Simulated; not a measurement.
# Effective band structure of Y3Al8Pd (Pd on 11 % of the Al sites, one arrangement)

Aim: the bands of Y3Al8Pd (Pd on 11 % of the Al sites, one arrangement) unfolded onto the small cell's zone, to see what the second element does to them. Spin–orbit coupling is left out of the bands unless a step names it.

Program: an electronic-structure code. Level of theory: DFT, LDA, plane-wave PAW, default files, scalar-relativistic. Results are calculated unless marked as measured.

The structure was built from a prototype and need not be the compound's stable phase.

### Step 1. The starting structure

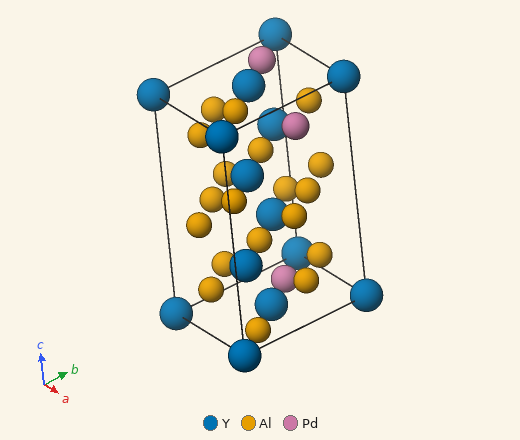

Start, viewed slightly off an axis; yttrium blue, aluminium orange, palladium pink. Some periodic images of atoms are drawn too.

As a file:

```cif
data_structure
_symmetry_space_group_name_H-M 'P1'
_symmetry_Int_Tables_number 1
_cell_length_a 7.3067
_cell_length_b 7.3067
_cell_length_c 9.4329
_cell_angle_alpha 75.037
_cell_angle_beta 75.037
_cell_angle_gamma 70.529
_cell_volume 450.44
loop_
_atom_site_label
_atom_site_type_symbol
_atom_site_symmetry_multiplicity
_atom_site_Wyckoff_symbol
_atom_site_fract_x
_atom_site_fract_y
_atom_site_fract_z
_atom_site_occupancy
Y1 Y 1 a 0.83333 0.83333 0.66667 1
Y2 Y 1 a 0.66667 0.66667 0.33333 1
Y3 Y 1 a 0.33333 0.33333 0.66667 1
Y4 Y 1 a 0.50000 0.50000 0.00000 1
Y5 Y 1 a 0.16667 0.16667 0.33333 1
Y6 Y 1 a 0.00000 0.00000 0.00000 1
Al1 Al 1 a 0.41667 0.91667 0.83333 1
Al2 Al 1 a 0.25000 0.75000 0.50000 1
Al3 Al 1 a 0.91667 0.41667 0.83333 1
Al4 Al 1 a 0.08333 0.58333 0.16667 1
Al5 Al 1 a 0.75000 0.25000 0.50000 1
Al6 Al 1 a 0.58333 0.08333 0.16667 1
Al7 Al 1 a 0.50000 0.00000 0.50000 1
Al8 Al 1 a 0.33333 0.83333 0.16667 1
Al9 Al 1 a 0.00000 0.50000 0.50000 1
Al10 Al 1 a 0.16667 0.66667 0.83333 1
Al11 Al 1 a 0.83333 0.33333 0.16667 1
Pd1 Pd 1 a 0.66667 0.16667 0.83333 1
Al12 Al 1 a 0.58333 0.58333 0.66667 1
Al13 Al 1 a 0.41667 0.41667 0.33333 1
Al14 Al 1 a 0.08333 0.08333 0.66667 1
Al15 Al 1 a 0.25000 0.25000 0.00000 1
Al16 Al 1 a 0.91667 0.91667 0.33333 1
Pd2 Pd 1 a 0.75000 0.75000 0.00000 1
```

### Step 2. Relaxing the atoms

Atoms near a foreign or missing neighbour move off the ideal sites, so they are relaxed first.

File input.yaml:

```yaml
crystal:
  lattice:
    - [-4.21852674, 4.21852674, 4.21852674]
    - [-4.21852674, -4.21852674, -4.21852674]
    - [0.0, -8.43705348, 4.21852674]
  atoms:
    - { symbol: "Y", position: [0.1666666667, 0.8333333333, 0.6666666667] }
    - { symbol: "Y", position: [0.3333333333, 0.6666666667, 0.3333333333] }
    - { symbol: "Y", position: [0.6666666667, 0.3333333333, 0.6666666667] }
    - { symbol: "Y", position: [0.5, 0.5, 0.0] }
    - { symbol: "Y", position: [0.8333333333, 0.1666666667, 0.3333333333] }
    - { symbol: "Y", position: [0.0, 0.0, 0.0] }
    - { symbol: Al, position: [0.0833333333, 0.4166666667, 0.8333333333] }
    - { symbol: Al, position: [0.25, 0.25, 0.5] }
    - { symbol: Al, position: [0.5833333333, 0.9166666667, 0.8333333333] }
    - { symbol: Al, position: [0.4166666667, 0.0833333333, 0.1666666667] }
    - { symbol: Al, position: [0.75, 0.75, 0.5] }
    - { symbol: Al, position: [0.9166666667, 0.5833333333, 0.1666666667] }
    - { symbol: Al, position: [0.0, 0.5, 0.5] }
    - { symbol: Al, position: [0.1666666667, 0.3333333333, 0.1666666667] }
    - { symbol: Al, position: [0.5, 0.0, 0.5] }
    - { symbol: Al, position: [0.3333333333, 0.1666666667, 0.8333333333] }
    - { symbol: Al, position: [0.6666666667, 0.8333333333, 0.1666666667] }
    - { symbol: Pd, position: [0.8333333333, 0.6666666667, 0.8333333333] }
    - { symbol: Al, position: [0.4166666667, 0.5833333333, 0.6666666667] }
    - { symbol: Al, position: [0.5833333333, 0.4166666667, 0.3333333333] }
    - { symbol: Al, position: [0.9166666667, 0.0833333333, 0.6666666667] }
    - { symbol: Al, position: [0.75, 0.25, 0.0] }
    - { symbol: Al, position: [0.0833333333, 0.9166666667, 0.3333333333] }
    - { symbol: Pd, position: [0.25, 0.75, 0.0] }
kpoints:
  mp_grid: { grid: [4, 4, 4] }
scf:
  occupations: { method: fermi_dirac, width: 0.05 }
  n_extra_bands: 25
hamiltonian:
  xc: lda
  pseudopotentials: { kind: paw }
output:
  forces: true
relax:
  f_tol: 0.04
  max_steps: 40
```

Started as:

```sh
dft run input.yaml --threads 8 --pin off --max-ram 12288MiB --backend cpu --events-out ev --progress --plain --runs-dir out
```

Numbers of over 12 decimals in the logs are rounded to 6 here.

Output:

```text
scf.n_extra_bands = 25 over 75 filled bands (N_el = 150.0): the run solves 100 bands
Engine: dft, x86_64-unknown-linux-gnu
Pseudopotentials: kind: paw
Pseudopotential: Y, paw, valence charge 11, recommended cutoff 420 eV (normal), Y.paw
Pseudopotential: Al, paw, valence charge 3, recommended cutoff 420 eV (normal), Al.paw
Pseudopotential: Pd, paw, valence charge 18, recommended cutoff 420 eV (normal), Pd.paw
Functional definition: SPW92
  exchange = slater_x
  correlation = pw_c
Crystal: 24 atoms, lattice volume = 450.437 Å³
Basis set: ecut = 420 eV, 8807 PW (Γ)
Bands: 100, of which v1, the nominal top of the filled ones, is band 75 counted from 1 (74 counted from 0)
Symmetry: 1 space group operations
Space group: P1 (ITA 1), of the structure as read, at distance tolerance 7.7e-5 Å
k-points: 36 of 64 (time reversal used)
Non-local potential: Y, projectors of the file, l = 0: 3, l = 1: 2, l = 2: 2, l = 3: 1
Non-local potential: Al, projectors of the file, l = 0: 2, l = 1: 2, l = 2: 1
Non-local potential: Pd, projectors of the file, l = 0: 2, l = 1: 2, l = 2: 2, l = 3: 1
PAW form: soft (Blöchl's): semilocal exchange-correlation on the pseudo side does not see the compensation charge
PAW frozen core: Y, regenerated for the run's functional, and the local potential with it (the file was generated under x = pbe(κ = 0.804, μ = 0.219515), c = pbe(β = 0.066725))
PAW frozen core: Al, regenerated for the run's functional, and the local potential with it (the file was generated under x = pbe(κ = 0.804, μ = 0.219515), c = pbe(β = 0.066725))
PAW frozen core: Pd, regenerated for the run's functional, and the local potential with it (the file was generated under x = pbe(κ = 0.804, μ = 0.219515), c = pbe(β = 0.066725))
PAW one-centre angular grid: Y, 590 points (default); XC on 64 Gauss nodes
PAW one-centre angular grid: Al, 110 points (default); XC on 64 Gauss nodes
PAW one-centre angular grid: Pd, 590 points (default); XC on 64 Gauss nodes
Initial density: superposition of atomic densities (neutral atoms: chi_scale 0, normalization atom), corrected by the library's trained network
Initial wavefunctions: pseudopotential atomic-orbital guess
Functional: x = slater, c = lda
SCF iter   1: F=—  HF=-44380.609423 eV  |F-HF|=—  |Δ(HF+E_count)|=         —  Δρ=5.43e-3  dr2=1.24e-1  ethr=1.77e-3  ⟨swp⟩=6.5  Hψ=15275  notcnv=0  defer=146
preconditioner: auto → Kerker (q_TF=auto, 2.271 Å⁻¹)  [metal: Δε(μ)=0.010 eV  Ē_g=5.502 eV  σ=0.050 eV  W_gap=0.05  n_scr=90 (ndim 8)  ℏωp=16.2 eV  f_vac=0.000  D(μ)=9.89/eV (n_scr^D=58)]
SCF iter   2: F=—  HF=-44380.590889 eV  |F-HF|=—  |Δ(HF+E_count)|=   1.85e-2  Δρ=2.88e-3  dr2=5.39e-2  ethr=8.28e-5  ⟨swp⟩=1.3  Hψ=4153  notcnv=0  defer=362
SCF iter   3: F=—  HF=-44380.579346 eV  |F-HF|=—  |Δ(HF+E_count)|=   1.15e-2  Δρ=5.63e-4  dr2=3.58e-3  ethr=3.59e-5  ⟨swp⟩=2.8  Hψ=4488  notcnv=0  defer=362
SCF iter   4: F=—  HF=-44380.578657 eV  |F-HF|=—  |Δ(HF+E_count)|=   6.88e-4  Δρ=1.87e-4  dr2=2.43e-4  ethr=2.39e-6  ⟨swp⟩=2.0  Hψ=4397  notcnv=0  defer=362
iter 5 did not close the SCF: its close was put off for the readings that it lacked (scf_convergence_deferred on its scf_iter line)
SCF iter   5: F=-44380.578620 eV  HF=-44380.578624 eV  |F-HF|=3.65e-6  |Δ(HF+E_count)|=   3.35e-5  Δρ=3.59e-5  dr2=6.38e-6  ethr=1.62e-7  ⟨swp⟩=2.0  Hψ=4048  notcnv=0  defer=362
SCF iter   6: F=-44380.578623 eV  HF=-44380.578623 eV  |F-HF|=6.85e-8  |Δ(HF+E_count)|=   8.68e-7  Δρ=8.15e-6  dr2=3.15e-7  ethr=4.25e-9  ⟨swp⟩=1.9  Hψ=9722  notcnv=0
SCF 1 converged in 6 iterations: F = -44380.578623 eV  dr2 = 3.15e-7
  greatest PAW one-centre occupation: 0.998 electrons in one spin orbital (limit 2), on the Pd atom at site 23 (counted from 0), in its partial waves of l = 0
relax step   1: F+E_penalty+E_count = -44380.57862259 eV  Δ(F+E_penalty+E_count) = +0.000e0 eV  max|allowed force component| = 5.894e-1 eV/Å  Δτ_max = 0.0000 Å  (6 SCF iters, dr2 threshold 4.00e-5 eV, accepted)
Initial density: handed on by an earlier stage of this run
Initial wavefunctions: those handed on with the density
iter 1 solved again at ethr=3.49e-4 eV; its pass at ethr=3.10e-3 eV (dr2=5.24e-1 eV) is discarded
SCF iter   1: F=—  HF=-44380.991212 eV  |F-HF|=—  |Δ(HF+E_count)|=         —  Δρ=6.80e-3  dr2=5.43e-1  ethr=3.49e-4  ⟨swp⟩=1.0  Hψ=12296  notcnv=0  defer=470
preconditioner: auto → Kerker (q_TF=auto, 2.271 Å⁻¹)  [metal: Δε(μ)=0.017 eV  Ē_g=5.550 eV  σ=0.050 eV  W_gap=0.09  n_scr=90 (ndim 8)  ℏωp=16.2 eV  f_vac=0.000  D(μ)=9.84/eV (n_scr^D=58)]
SCF iter   2: F=—  HF=-44380.904271 eV  |F-HF|=—  |Δ(HF+E_count)|=   8.69e-2  Δρ=3.59e-3  dr2=1.82e-1  ethr=3.49e-4  ⟨swp⟩=1.9  Hψ=3465  notcnv=0  defer=470
SCF iter   3: F=—  HF=-44380.869876 eV  |F-HF|=—  |Δ(HF+E_count)|=   3.44e-2  Δρ=7.05e-4  dr2=4.70e-3  ethr=1.21e-4  ⟨swp⟩=2.0  Hψ=4776  notcnv=0  defer=471
SCF iter   4: F=—  HF=-44380.869197 eV  |F-HF|=—  |Δ(HF+E_count)|=   6.78e-4  Δρ=3.16e-4  dr2=1.13e-3  ethr=3.13e-6  ⟨swp⟩=2.4  Hψ=6047  notcnv=0  defer=476
SCF iter   5: F=—  HF=-44380.869062 eV  |F-HF|=—  |Δ(HF+E_count)|=   1.36e-4  Δρ=7.91e-5  dr2=6.20e-5  ethr=7.52e-7  ⟨swp⟩=2.0  Hψ=4044  notcnv=0  defer=476
SCF iter   6: F=-44380.869049 eV  HF=-44380.869051 eV  |F-HF|=2.31e-6  |Δ(HF+E_count)|=   1.06e-5  Δρ=2.27e-5  dr2=3.22e-6  ethr=1.45e-8  ⟨swp⟩=4.0  Hψ=10224  notcnv=0
SCF 2 converged in 6 iterations: F = -44380.869049 eV  dr2 = 3.22e-6
relax step   2: F+E_penalty+E_count = -44380.86904903 eV  Δ(F+E_penalty+E_count) = -2.904e-1 eV  max|allowed force component| = 3.463e-1 eV/Å  Δτ_max = 0.1951 Å  (6 SCF iters, dr2 threshold 2.17e-5 eV, accepted)
SCF iter   1: F=—  HF=-44380.991556 eV  |F-HF|=—  |Δ(HF+E_count)|=         —  Δρ=3.39e-3  dr2=2.02e-1  ethr=1.15e-3  ⟨swp⟩=4.0  Hψ=7334  notcnv=0  defer=481
preconditioner: auto → Kerker (q_TF=auto, 2.271 Å⁻¹)  [metal: Δε(μ)=0.006 eV  Ē_g=5.567 eV  σ=0.050 eV  W_gap=0.03  n_scr=90 (ndim 8)  ℏωp=16.2 eV  f_vac=0.000  D(μ)=10.23/eV (n_scr^D=58)]
SCF iter   2: F=—  HF=-44380.963438 eV  |F-HF|=—  |Δ(HF+E_count)|=   2.81e-2  Δρ=1.96e-3  dr2=7.56e-2  ethr=1.35e-4  ⟨swp⟩=1.0  Hψ=4141  notcnv=0  defer=481
SCF iter   3: F=—  HF=-44380.947122 eV  |F-HF|=—  |Δ(HF+E_count)|=   1.63e-2  Δρ=3.00e-4  dr2=8.63e-4  ethr=5.04e-5  ⟨swp⟩=2.0  Hψ=4434  notcnv=0  defer=481
SCF iter   4: F=—  HF=-44380.947153 eV  |F-HF|=—  |Δ(HF+E_count)|=   3.09e-5  Δρ=1.20e-4  dr2=8.54e-5  ethr=5.75e-7  ⟨swp⟩=2.3  Hψ=5735  notcnv=0  defer=481
SCF iter   5: F=—  HF=-44380.947135 eV  |F-HF|=—  |Δ(HF+E_count)|=   1.78e-5  Δρ=3.98e-5  dr2=1.09e-5  ethr=5.69e-8  ⟨swp⟩=2.0  Hψ=5799  notcnv=0  defer=481
SCF iter   6: F=-44380.947133 eV  HF=-44380.947133 eV  |F-HF|=3.62e-7  |Δ(HF+E_count)|=   1.72e-6  Δρ=1.02e-5  dr2=5.97e-7  ethr=5.00e-9  ⟨swp⟩=3.9  Hψ=9319  notcnv=0
SCF 3 converged in 6 iterations: F = -44380.947133 eV  dr2 = 5.97e-7
relax step   3: F+E_penalty+E_count = -44380.94713283 eV  Δ(F+E_penalty+E_count) = -7.808e-2 eV  max|allowed force component| = 1.560e-1 eV/Å  Δτ_max = 0.1004 Å  (6 SCF iters, dr2 threshold 7.50e-6 eV, accepted)
[...]
relax step   4: F+E_penalty+E_count = -44380.96949980 eV  Δ(F+E_penalty+E_count) = -2.237e-2 eV  max|allowed force component| = 1.011e-1 eV/Å  Δτ_max = 0.1236 Å  (6 SCF iters, dr2 threshold 4.94e-6 eV, accepted)
[...]
relax step   5: F+E_penalty+E_count = -44380.97390107 eV  Δ(F+E_penalty+E_count) = -4.401e-3 eV  max|allowed force component| = 5.868e-2 eV/Å  Δτ_max = 0.0534 Å  (6 SCF iters, dr2 threshold 2.07e-6 eV, accepted)
SCF iter   1: F=—  HF=-44380.977024 eV  |F-HF|=—  |Δ(HF+E_count)|=         —  Δρ=1.02e-3  dr2=6.19e-3  ethr=1.92e-5  ⟨swp⟩=2.0  Hψ=6387  notcnv=0  defer=489
preconditioner: auto → Kerker (q_TF=auto, 2.271 Å⁻¹)  [metal: Δε(μ)=0.001 eV  Ē_g=5.579 eV  σ=0.050 eV  W_gap=0.01  n_scr=90 (ndim 8)  ℏωp=16.2 eV  f_vac=0.000  D(μ)=10.10/eV (n_scr^D=58)]
SCF iter   2: F=—  HF=-44380.975451 eV  |F-HF|=—  |Δ(HF+E_count)|=   1.57e-3  Δρ=5.33e-4  dr2=1.58e-3  ethr=4.13e-6  ⟨swp⟩=2.0  Hψ=4518  notcnv=0  defer=489
SCF iter   3: F=—  HF=-44380.974971 eV  |F-HF|=—  |Δ(HF+E_count)|=   4.80e-4  Δρ=7.83e-5  dr2=2.24e-5  ethr=1.05e-6  ⟨swp⟩=2.0  Hψ=5704  notcnv=0  defer=489
SCF iter   4: F=—  HF=-44380.975154 eV  |F-HF|=—  |Δ(HF+E_count)|=   1.83e-4  Δρ=2.63e-5  dr2=4.17e-6  ethr=1.49e-8  ⟨swp⟩=2.0  Hψ=5750  notcnv=0  defer=489
SCF iter   5: F=—  HF=-44380.975153 eV  |F-HF|=—  |Δ(HF+E_count)|=   7.55e-7  Δρ=6.78e-6  dr2=3.90e-7  ethr=2.78e-9  ⟨swp⟩=2.0  Hψ=5505  notcnv=0  defer=489
SCF iter   6: F=-44380.975153 eV  HF=-44380.975153 eV  |F-HF|=2.40e-8  |Δ(HF+E_count)|=   7.76e-8  Δρ=2.27e-6  dr2=3.12e-8  ethr=6.67e-11  ⟨swp⟩=4.0  Hψ=10658  notcnv=0
SCF 6 converged in 6 iterations: F = -44380.975153 eV  dr2 = 3.12e-8
relax step   6: F+E_penalty+E_count = -44380.97515286 eV  Δ(F+E_penalty+E_count) = -1.252e-3 eV  max|allowed force component| = 7.470e-3 eV/Å  Δτ_max = 0.0163 Å  (6 SCF iters, accepted)
SCF converged after 6 iterations
Free energy (F): -44380.975153 eV
Harris-Foulkes:  -44380.975153 eV  (|F-HF|=2.40e-8)
Internal energy: -44380.893724 eV  (E = F + TS)
E sigma→0 (E₀):  -44380.934439 eV
Entropy (-TS):   -0.081428 eV (-3.393 meV/atom)
Fermi energy:    9.572508 eV
--- Per-component energies (eV) ---
  E_band       = -1063.813613
  E_kinetic    = 3244.736793
  E_local      = -12061.810747  (includes V_loc(G=0)·N_el)
  E_nonlocal   = 945.676857
  E_hartree    = 4985.809374
  E_xc         = -2003.981055
  E_vxc        = -2094.597524  (∫ρ·V_xc dr)
  E_paw        = -30685.742724  (= ΣΔE_a)
  E_vpaw       = -1069.431935  (= ΣTr[D̂ρ^β])
  E_aug_tail   = 0.000334  (compensation charges beyond the density's cutoff)
  E_ewald      = -8809.813003
  E_core_change = 4.230447  (= ΣΔE_core)
  E_smearing   = -0.081428  (= −TS)
  E_closure    = -0.000000  (closes the sum)
  Σ components = -44380.975153   (vs F -44380.975153, Δ=0.00e0)
--- Forces (eV/Å), atoms counted from 1 ---
  atom   1  Y     -0.00062223     0.00114540    -0.00092328
  atom   2  Y      0.00210354    -0.00017964    -0.00089090
  atom   3  Y      0.00101133    -0.00026644     0.00082725
  atom   4  Y      0.00209584     0.00207348     0.00518310
  atom   5  Y     -0.00022624    -0.00051877    -0.00283812
  atom   6  Y      0.00119718    -0.00163584    -0.00269249
  atom   7  Al     0.00204626    -0.00227668     0.00124042
  atom   8  Al     0.00012744     0.00098243    -0.00117443
  atom   9  Al     0.00054195     0.00284212    -0.00014609
  atom  10  Al     0.00111932    -0.00365101    -0.00196168
  atom  11  Al    -0.00001417    -0.00342609     0.00011124
  atom  12  Al    -0.00020277     0.00111664     0.00187072
  atom  13  Al     0.00051829     0.00084174    -0.00024037
  atom  14  Al    -0.00048524     0.00163421    -0.00387359
  atom  15  Al    -0.00000058    -0.00031661    -0.00020036
  atom  16  Al     0.00031105     0.00028332     0.00036085
  atom  17  Al     0.00069922     0.00033225     0.00090954
  atom  18  Pd    -0.00101266    -0.00018083     0.00748476
  atom  19  Al    -0.00288321     0.00228934     0.00036332
  atom  20  Al     0.00207285     0.00014611    -0.00060938
  atom  21  Al     0.00202804     0.00140534    -0.00044441
  atom  22  Al     0.00045808     0.00080806     0.00005902
  atom  23  Al    -0.00377903    -0.00011883    -0.00075963
  atom  24  Pd    -0.00729683    -0.00304733    -0.00129010
  max |Σ_I F_I| component: 3.65e-4 eV/Å
--- Relaxed structure (6 steps of the walk, 6 accepted, 0 SCFs on fresh bases) ---
  F+E_penalty+E_count = -44380.97515286 eV   max|allowed force component| = 7.470e-3 eV/Å
  atoms:
    - { symbol: Y, position: [0.170235, 0.835426, 0.661765] }
    - { symbol: Y, position: [0.334322, 0.662919, 0.339034] }
    - { symbol: Y, position: [0.665664, 0.326186, 0.665442] }
    - { symbol: Y, position: [0.497555, 0.493223, 0.00306105] }
    - { symbol: Y, position: [0.833773, 0.168074, 0.331699] }
    - { symbol: Y, position: [-0.00165876, 0.011005, -0.00136748] }
    - { symbol: Al, position: [0.070261, 0.448762, 0.857437] }
    - { symbol: Al, position: [0.249575, 0.249087, 0.503214] }
    - { symbol: Al, position: [0.581174, 0.906828, 0.836937] }
    - { symbol: Al, position: [0.412569, 0.070906, 0.159919] }
    - { symbol: Al, position: [0.750719, 0.748070, 0.511030] }
    - { symbol: Al, position: [0.935275, 0.587691, 0.132183] }
    - { symbol: Al, position: [0.00340364, 0.495810, 0.506198] }
    - { symbol: Al, position: [0.174075, 0.334047, 0.171616] }
    - { symbol: Al, position: [0.497952, 0.00108019, 0.495183] }
    - { symbol: Al, position: [0.335611, 0.153330, 0.838884] }
    - { symbol: Al, position: [0.653446, 0.835320, 0.157169] }
    - { symbol: Pd, position: [0.825474, 0.672995, 0.827348] }
    - { symbol: Al, position: [0.434782, 0.590561, 0.673535] }
    - { symbol: Al, position: [0.589925, 0.423059, 0.332714] }
    - { symbol: Al, position: [0.907194, 0.063845, 0.670912] }
    - { symbol: Al, position: [0.744787, 0.253084, -0.00385403] }
    - { symbol: Al, position: [0.075524, 0.909044, 0.329974] }
    - { symbol: Pd, position: [0.258362, 0.759648, -3.183316191565644e-5] }
```

Wall time 68 s (8 threads of AMD EPYC 7B13 (Zen 3), shared host); peak memory 2.7 GiB; 8.6 min of CPU time.

Step by step:

| step | energy less that of the first step (eV) | largest force component (eV/Å) |
| --- | --- | --- |
| 1 | 0.0000 | 0.5894 |
| 2 | -0.2904 | 0.3463 |
| 3 | -0.3685 | 0.1560 |
| 4 | -0.3909 | 0.1011 |
| 5 | -0.3953 | 0.0587 |
| 6 | -0.3965 | 0.0075 |

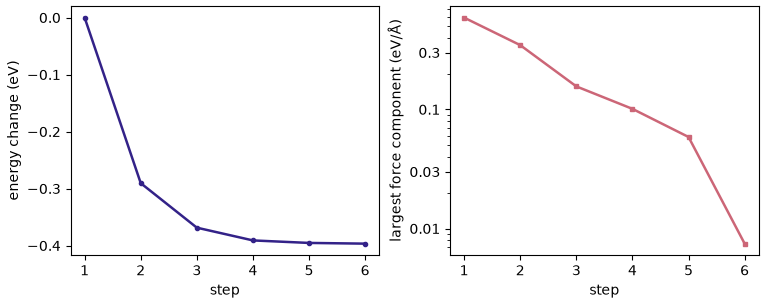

Energy and largest force along the relaxation.

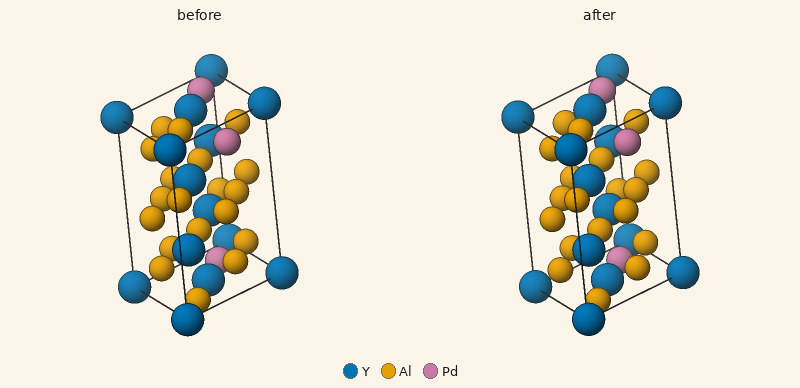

Before and after, at one scale.

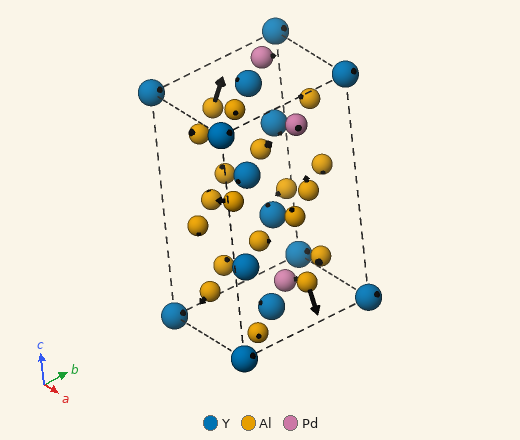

Displacements in the relaxation, exaggerated; the longest in the cell stands for 0.41 Å. Some periodic images of atoms are drawn too.

The atoms that moved most (Å):

```
atom      dx      dy      dz  length
 Al7  -0.080  -0.394  -0.089   0.412
Al12  -0.097   0.351  -0.085   0.374
Al21   0.122   0.006   0.060   0.136
Al19  -0.107  -0.012   0.075   0.131
Al10   0.070   0.092   0.007   0.116
Al17   0.047   0.016  -0.104   0.116
Al16   0.047   0.019   0.089   0.103
Al11   0.005  -0.082   0.058   0.100
```

Final coordinates:

```cif
data_structure
_symmetry_space_group_name_H-M 'P 1'
_symmetry_Int_Tables_number 1
_cell_length_a 7.3067
_cell_length_b 7.3067
_cell_length_c 9.4329
_cell_angle_alpha 75.037
_cell_angle_beta 104.963
_cell_angle_gamma 109.471
_cell_volume 450.44
loop_
_atom_site_label
_atom_site_type_symbol
_atom_site_fract_x
_atom_site_fract_y
_atom_site_fract_z
_atom_site_occupancy
Y1 Y 0.17024 0.83543 0.66176 1
Y2 Y 0.33432 0.66292 0.33903 1
Y3 Y 0.66566 0.32619 0.66544 1
Y4 Y 0.49756 0.49322 0.00306 1
Y5 Y 0.83377 0.16807 0.33170 1
Y6 Y 0.99834 0.01100 0.99863 1
Al7 Al 0.07026 0.44876 0.85744 1
Al8 Al 0.24957 0.24909 0.50321 1
Al9 Al 0.58117 0.90683 0.83694 1
Al10 Al 0.41257 0.07091 0.15992 1
Al11 Al 0.75072 0.74807 0.51103 1
Al12 Al 0.93527 0.58769 0.13218 1
Al13 Al 0.00340 0.49581 0.50620 1
Al14 Al 0.17408 0.33405 0.17162 1
Al15 Al 0.49795 0.00108 0.49518 1
Al16 Al 0.33561 0.15333 0.83888 1
Al17 Al 0.65345 0.83532 0.15717 1
Pd18 Pd 0.82547 0.67300 0.82735 1
Al19 Al 0.43478 0.59056 0.67354 1
Al20 Al 0.58992 0.42306 0.33271 1
Al21 Al 0.90719 0.06385 0.67091 1
Al22 Al 0.74479 0.25308 0.99615 1
Al23 Al 0.07552 0.90904 0.32997 1
Pd24 Pd 0.25836 0.75965 0.99997 1
```

Numbers from this step:

```
free energy             : -44380.9752 eV
energy at zero smearing : -44380.9344 eV
smearing term TS        : 0.08143 eV
Fermi energy            : 9.573 eV
symmetry operations     : 1
```

The relaxation ends 17 meV an atom lower, with a largest force component of 0.0075 eV/Å.

(Part 1 of 3 ends here.)

[Logs are printed without paths, hosts, clocks, repeated set-up lines and the standing remarks that a program may print on its own settings, such as how far it seeks lower states.]

[Hosts, paths, dates, database ids (printed as entryN), source tags and the programs' standing remarks are cut or masked in the printed files.]

[Maps of the electrostatic potential energy from the program leave out the sawtooth potential of an applied field or a dipole correction, so their vacuum need not be flat; work functions include it.]
